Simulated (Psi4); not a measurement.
## Run report: PH$_{2}$F$_{3}$, excited-state calculation

- system: PH$_{2}$F$_{3}$, SMILES F[PH2](F)F
- method: TDDFT (PBE)/pcseg-1, RKS (Psi4 1.11)

The geometry was optimised with PBE/pcseg-1.

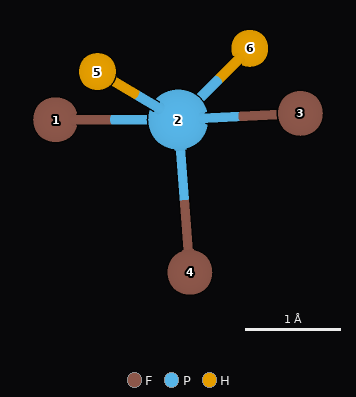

**Figure 1.** The input geometry (ball-and-stick view, seen at a tilt; atoms are numbered from 1 in the order of the input). Bond lengths as drawn: F–P 1.62 to 1.67 Å and H–P 1.42 Å.

### Input (job.dat)
```python
memory 1600 MB

molecule m {
  0 1
  F     -0.946595     0.890806    -1.174892
  P      0.153262     0.476941     0.012146
  F      1.289012     0.112972     1.181597
  F     -0.742945    -0.797076     0.441772
  H     -0.124871     1.696147     0.678444
  H      1.130171     0.252235    -0.988828
  symmetry c1
}

set basis pcseg-1
set save_jk true

from psi4.driver.procrouting.response.scf_response import tdscf_excitations
e_tot, wfn = energy("pbe", return_wfn=True)
states = tdscf_excitations(wfn, states=6, tda=False)
```

Command:
```bash
psi4 -i job.dat -o job.out -n 1
```

### Log
```
Psi4 1.11 release

   => Loading Basis Set <=

    Name: PCSEG-1
    Role: ORBITAL
    Keyword: BASIS

         ---------------------------------------------------------
                                   SCF
                              RKS Reference
                        1 Threads,   1525 MiB Core
         ---------------------------------------------------------

  ==> Geometry <==

    Molecular point group: c1
    Full point group: C1

    Geometry (in Angstrom), charge = 0, multiplicity = 1:

       Center              X                  Y                   Z               Mass
    ------------   -----------------  -----------------  -----------------  -----------------
         F           -0.926045653081     0.661174616908    -1.270283204138    18.998403162730
         P            0.173811346919     0.247309616908    -0.083245204138    30.973761998420
         F            1.309561346919    -0.116659383092     1.086205795862    18.998403162730
         F           -0.722395653081    -1.026707383092     0.346380795862    18.998403162730
         H           -0.104321653081     1.466515616908     0.583052795862     1.007825032230
         H            1.150720346919     0.022603616908    -1.084219204138     1.007825032230

  Running in c1 symmetry.

  Rotational constants: A =      0.37594  B =      0.15435  C =      0.11423 [cm^-1]
  Rotational constants: A =  11270.27522  B =   4627.23991  C =   3424.67779 [MHz]
  Nuclear repulsion =  202.964037418813291

  Charge       = 0
  Multiplicity = 1
  Electrons    = 44
  Nalpha       = 22
  Nbeta        = 22

  ==> Algorithm <==

  SCF Algorithm Type is DF.
  DIIS enabled.
  MOM disabled.
  Fractional occupation disabled.
  Guess Type is SAD.
  Energy threshold   = 1.00e-06
  Density threshold  = 1.00e-06
  Integral threshold = 1.00e-12

  ==> Primary Basis <==

  Basis Set: PCSEG-1
    Blend: PCSEG-1
    Number of shells: 32
    Number of basis functions: 70
    Number of Cartesian functions: 74
    Spherical Harmonics?: true
    Max angular momentum: 2

  ==> DFT Potential <==

   => LibXC <=

    Version 7.1.2

   => Composite Functional: PBE <=

    PBE GGA Exchange-Correlation Functional

    Deriv               =              1
    GGA                 =           TRUE
    Meta                =          FALSE

    Exchange Hybrid     =          FALSE
    MP2 Hybrid          =          FALSE

   => Exchange Functionals <=

    1.0000     XC_GGA_X_PBE

   => Correlation Functionals <=

    1.0000     XC_GGA_C_PBE

   => LibXC Density Thresholds  <==

    XC_GGA_C_PBE:  1.00E-12
    XC_GGA_X_PBE:  1.00E-15

   => Molecular Quadrature <=

    Radial Scheme          =       TREUTLER
    Pruning Scheme         =           NONE
    Nuclear Scheme         =       TREUTLER

    Blocking Scheme        =         OCTREE
    BS radius alpha        =              1
    Pruning alpha          =              1
    Radial Points          =             75
    Spherical Points       =            302
    Total Points           =         130880
    Total Blocks           =           1054
    Max Points             =            256
    Max Functions          =             68
    Weights Tolerance      =       1.00E-15

   => Loading Basis Set <=

    Name: (PCSEG-1 AUX)
    Role: JKFIT
    Keyword: DF_BASIS_SCF

  ==> Integral Setup <==

  DFHelper Memory: AOs need 0.016 GiB; user supplied 0.895 GiB.
  SCF_SUBTYPE=INCORE selected. In-core MEM_DF algorithm will be used.
  Using in-core AOs.

  ==> MemDFJK: Density-Fitted J/K Matrices <==

    J tasked:                   Yes
    K tasked:                    No
    wK tasked:                   No
    Memory [MiB]:               916
    Algorithm:                 Core
    Schwarz Cutoff:           1E-12
    Mask sparsity (%):       0.9796
    Fitting Condition:        1E-10

   => Auxiliary Basis Set <=

  Basis Set: (PCSEG-1 AUX)
    Blend: DEF2-UNIVERSAL-JKFIT
    Number of shells: 125
    Number of basis functions: 395
    Number of Cartesian functions: 474
    Spherical Harmonics?: true
    Max angular momentum: 4

  Cached 100.0% of DFT collocation blocks in 0.223 [GiB].

  Minimum eigenvalue in the overlap matrix is 1.8748631839E-02.
  Reciprocal condition number of the overlap matrix is 4.6803612048E-03.
    Using symmetric orthogonalization.

  ==> Pre-Iterations <==

  SCF Guess: Superposition of Atomic Densities via on-the-fly atomic UHF (no occupation information).

   -------------------------
    Irrep   Nso     Nmo
   -------------------------
     A         70      70
   -------------------------
    Total      70      70
   -------------------------

  ==> Iterations <==

                           Total Energy        Delta E     RMS |[F,P]|

   @DF-RKS iter SAD:  -641.45444988765837   -6.41454e+02   0.00000e+00
   @DF-RKS iter   1:  -641.51429084040342   -5.98410e-02   8.34855e-03 ADIIS/DIIS
   @DF-RKS iter   2:  -641.19148182435242    3.22809e-01   1.65082e-02 ADIIS/DIIS
   @DF-RKS iter   3:  -641.62032962226010   -4.28848e-01   1.24254e-03 ADIIS/DIIS
   @DF-RKS iter   4:  -641.62266793263677   -2.33831e-03   7.73239e-04 ADIIS/DIIS
   @DF-RKS iter   5:  -641.62357547072816   -9.07538e-04   1.94731e-04 ADIIS/DIIS
   @DF-RKS iter   6:  -641.62364905843401   -7.35877e-05   3.59120e-05 DIIS
   @DF-RKS iter   7:  -641.62365227732175   -3.21889e-06   4.80741e-06 DIIS
   @DF-RKS iter   8:  -641.62365232721493   -4.98932e-08   7.00843e-07 DIIS
  Energy and wave function converged.

  ==> Post-Iterations <==

   Electrons on quadrature grid:
      Ntotal   =   43.9999788813 ; deviation = -2.112e-05

    Orbital Energies [Eh]
    ---------------------

    Doubly Occupied:

       1A    -76.489013     2A    -24.285866     3A    -24.237575
       4A    -24.237538     5A     -6.476040     6A     -4.699645
       7A     -4.698836     8A     -4.693313     9A     -1.151596
      10A     -1.084843    11A     -1.082702    12A     -0.638342
      13A     -0.496817    14A     -0.490974    15A     -0.480054
      16A     -0.408981    17A     -0.393399    18A     -0.379481
      19A     -0.365105    20A     -0.338948    21A     -0.335249
      22A     -0.310441

    Virtual:

      23A     -0.053195    24A     -0.023058    25A      0.035511
      26A      0.063818    27A      0.160088    28A      0.207048
      29A      0.252230    30A      0.260978    31A      0.358531
      32A      0.376887    33A      0.443982    34A      0.479423
      35A      0.740711    36A      0.758147    37A      0.842421
      38A      0.920076    39A      0.963509    40A      1.022441
      41A      1.032514    42A      1.050032    43A      1.057234
      44A      1.133823    45A      1.138896    46A      1.195838
      47A      1.700016    48A      1.745033    49A      1.764502
      50A      1.793685    51A      1.848094    52A      1.980424
      53A      2.020835    54A      2.211113    55A      2.227737
      56A      2.319794    57A      2.325333    58A      2.358067
      59A      2.358976    60A      2.361130    61A      2.374099
      62A      2.376839    63A      2.396878    64A      2.458830
      65A      2.526301    66A      2.570180    67A      2.628830
      68A      2.754005    69A      2.929957    70A      3.100377

    Final Occupation by Irrep:
              A
    DOCC [    22 ]
    NA   [    22 ]
    NB   [    22 ]

  @DF-RKS Final Energy:  -641.62365232721493

   => Energetics <=

    Nuclear Repulsion Energy =            202.9640374188132910
    One-Electron Energy =               -1294.5559231222805465
    Two-Electron Energy =                 504.9417036754916808
    DFT Exchange-Correlation Energy =     -54.9734702992394162
    Empirical Dispersion Energy =           0.0000000000000000
    VV10 Nonlocal Energy =                  0.0000000000000000
    Total Energy =                       -641.6236523272149270

Computation Completed

Properties will be evaluated at   0.000000,   0.000000,   0.000000 [a0]

Properties computed using the SCF density matrix

 Multipole Moments:

 ------------------------------------------------------------------------------------
     Multipole            Electronic (a.u.)      Nuclear  (a.u.)        Total (a.u.)
 ------------------------------------------------------------------------------------

 L = 1.  Multiply by 2.5417464519 to convert [e a0] to [Debye]
 Dipole X            :         -0.7946585            1.1407318            0.3460732
 Dipole Y            :         -1.1307034            1.6233393            0.4926359
 Dipole Z            :          0.3807139           -0.5463462           -0.1656324
 Magnitude           :                                                    0.6244125

 ------------------------------------------------------------------------------------

	total time  =          3 seconds =       0.05 minutes

******************************************************************************************
**********                               WARNING                                **********
**********       The names of excited state variables changed between 1.5       **********
**********     and 1.6. For a quick solution, remove the symmetry specifier     **********
**********   from the variable name. For full details, see 'Notes on Psivars'   **********
**********                        in the documentation.                         **********
******************************************************************************************

         ---------------------------------------------------------
                         TDSCF excitation energies
         ---------------------------------------------------------

  ==> Options <==

     Residual threshold  : 1.0000e-04
     Initial guess       : denominators
     Reference           : RHF
     Solver type         : RPA (Hamiltonian)

  ==> Requested Excitations <==

      6 singlet states with A symmetry

  ==> Seeking the lowest 6 singlet states with A symmetry

                        Generalized Hamiltonian Solver

  ==> Options <==

    Max number of iterations        = 60
    Eigenvector tolerance           = 1.0000e-04
    Max number of expansion vectors = 1200

  => Iterations <=
                              Max[D[value]]     Max[|R|]   # vectors
  HamiltonianSolver iter   1:   3.23447e-01  1.29635e-01     24
  HamiltonianSolver iter   2:   5.52882e-03  4.81040e-02     30
  HamiltonianSolver iter   3:   3.42081e-04  1.54193e-02     42
  HamiltonianSolver iter   4:   2.28606e-05  4.77756e-03     54
  HamiltonianSolver iter   5:   2.02853e-06  1.67923e-03     66
  HamiltonianSolver iter   6:   2.32459e-07  6.09960e-04     78
  HamiltonianSolver iter   7:   2.49921e-08  2.29096e-04     90
  HamiltonianSolver iter   8:   2.65077e-09  9.50021e-05     96      Converged

******************************************************************************************
**********                               WARNING                                **********
**********  Length-gauge rotatory strengths are **NOT** gauge-origin invariant  **********
******************************************************************************************

                                    Excitation Energy         Total Energy        Oscillator Strength             Rotatory Strength
     #   Sym: GS->ES (Trans)        au              eV              au          au (length)    au (velocity)    au (length)    au (velocity)
    ---- -------------------- --------------- --------------- --------------- --------------- --------------- --------------- ---------------
     1        A->A (1 A)       0.26127         7.10946        -641.36238       0.0047          0.0107          0.0000          0.0000
     2        A->A (1 A)       0.29408         8.00240        -641.32957       0.0189          0.0182          0.0000         -0.0000
     3        A->A (1 A)       0.29847         8.12181        -641.32518       0.0667          0.0681         -0.0000         -0.0000
     4        A->A (1 A)       0.29956         8.15144        -641.32409       0.0301          0.0244          0.0000          0.0000
     5        A->A (1 A)       0.31346         8.52979        -641.31019       0.0000          0.0000         -0.0000         -0.0000
     6        A->A (1 A)       0.32102         8.73552        -641.30263       0.0073          0.0067          0.0000          0.0000

Contributing excitations and de-excitations
Only contributions with abs(coeff) > 1.00e-01 will be printed:

Excited State    1 (1 A):   0.26127 au   174.39 nm f = 0.0047
  Sums of squares: Xssq =  1.000289e+00; Yssq =  2.887357e-04; Xssq - Yssq =  1.000000e+00
     22a  ->  23a     0.998310 (99.662%)

Excited State    2 (1 A):   0.29408 au   154.93 nm f = 0.0189
  Sums of squares: Xssq =  1.001437e+00; Yssq =  1.437254e-03; Xssq - Yssq =  1.000000e+00
     18a  ->  23a    -0.110720 ( 1.226%)
     18a  ->  24a    -0.120315 ( 1.448%)
     21a  ->  23a     0.978268 (95.701%)

Excited State    3 (1 A):   0.29847 au   152.66 nm f = 0.0667
  Sums of squares: Xssq =  1.001305e+00; Yssq =  1.305157e-03; Xssq - Yssq =  1.000000e+00
     22a  ->  24a     0.988430 (97.699%)

Excited State    4 (1 A):   0.29956 au   152.10 nm f = 0.0301
  Sums of squares: Xssq =  1.001676e+00; Yssq =  1.675510e-03; Xssq - Yssq =  1.000000e+00
     20a  ->  23a    -0.946677 (89.620%)
     20a  ->  24a     0.288676 ( 8.333%)

Excited State    5 (1 A):   0.31346 au   145.35 nm f = 0.0000
  Sums of squares: Xssq =  1.000032e+00; Yssq =  3.204373e-05; Xssq - Yssq =  1.000000e+00
     19a  ->  23a     0.999740 (99.948%)

Excited State    6 (1 A):   0.32102 au   141.93 nm f = 0.0073
  Sums of squares: Xssq =  1.000795e+00; Yssq =  7.945835e-04; Xssq - Yssq =  1.000000e+00
     18a  ->  24a    -0.160620 ( 2.580%)
     21a  ->  24a    -0.951083 (90.456%)
     22a  ->  25a     0.231698 ( 5.368%)

******************************************************************************************
**********                               WARNING                                **********
**********       The names of excited state variables changed between 1.5       **********
**********     and 1.6. For a quick solution, remove the symmetry specifier     **********
**********   from the variable name. For full details, see 'Notes on Psivars'   **********
**********                        in the documentation.                         **********
******************************************************************************************

    Psi4 run time: 0:00:12.92
```

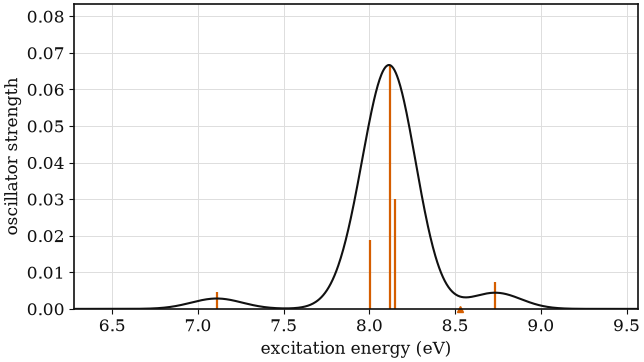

**Figure 2.** Computed excitations as sticks (degenerate states added up, dark ones marked on the axis), with a Gaussian envelope of 0.35 eV full width at half maximum, scaled to the tallest. Of the 6 states the lowest lies at 7.11 eV (f = 0.005); the strongest line is at 8.12 eV, or 153 nm (f = 0.067).

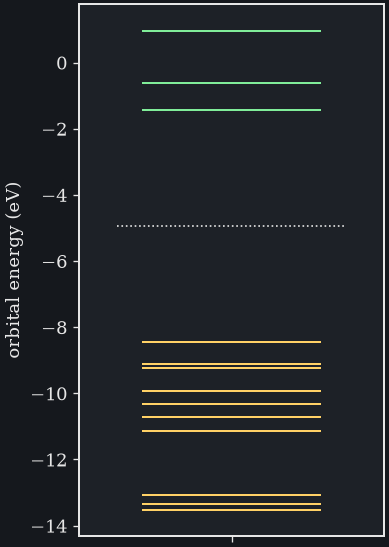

**Figure 3.** Orbital energies near the frontier; the dotted line parts filled from empty levels, and levels within 0.02 eV of each other stand side by side. Highest filled −8.45 eV, lowest empty −1.45 eV, 7.00 eV apart.

### Summary

```json
{"quantity": "outcome", "value": "converged"}
{"quantity": "total energy", "value": "−641.623652 hartree"}
{"quantity": "basis functions", "value": "70"}
{"quantity": "HOMO", "value": "−8.45 eV"}
{"quantity": "LUMO", "value": "−1.45 eV"}
{"quantity": "dipole moment", "value": "1.59 D"}
{"quantity": "lowest excitation", "value": "7.11 eV"}
{"quantity": "hardware", "value": "1 thread of Intel Xeon (Granite Rapids), 64 GiB of memory available, shared host"}
{"quantity": "wall time", "value": "14 s"}
{"quantity": "peak memory", "value": "0.46 GiB"}
```
